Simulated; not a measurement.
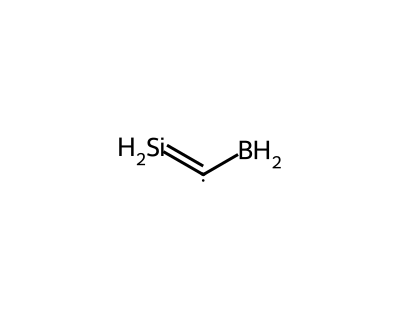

State: neutral, doublet. Computed geometry: PBE0-D4/def2-TZVP optimisation. No frequency run is at hand to confirm it as a minimum. Properties computed with UKS PBE0-D4/def2-TZVPP.

> Estimate the ⟨S²⟩ of the determinant.

0.756.

> Estimate the HOMO energy (Kohn–Sham orbital).

−6.60 eV.

> What is the dispersion correction?

−9.3 kJ/mol.

Time and hardware: the PBE0-D4/def2-TZVPP run behind this (7 atoms in its input) took 4.3 s of wall time on 2 threads of Arm Neoverse V1. The host was shared, and the program was a development build.
